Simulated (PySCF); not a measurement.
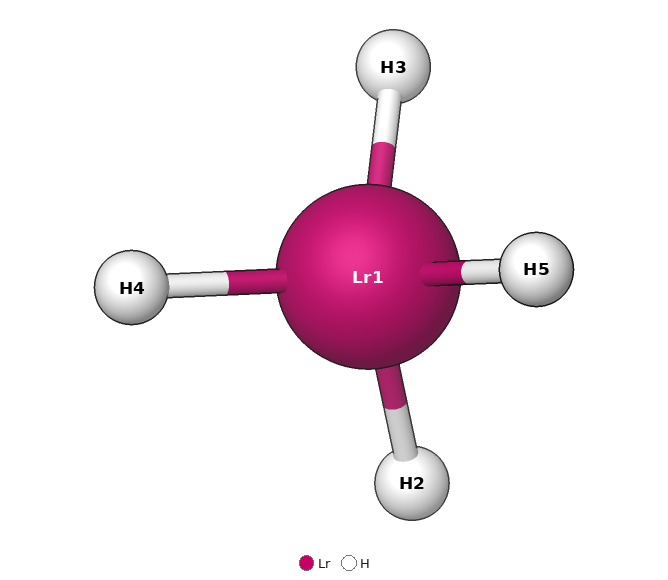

Numbered structure. Charge −1, singlet. The geometry was computed by an optimisation with PBE0/RSC97/def2-TZVP with core potentials.

Estimate the angles H2–Lr1–H3.

```csv
angle,degrees
H2–Lr1–H3,109.5
```

The search tried a few shapes and spins; others may lie lower.

Timing: the calculation behind this (5 atoms in its input) took 32 s on 4 threads (processor not recorded).
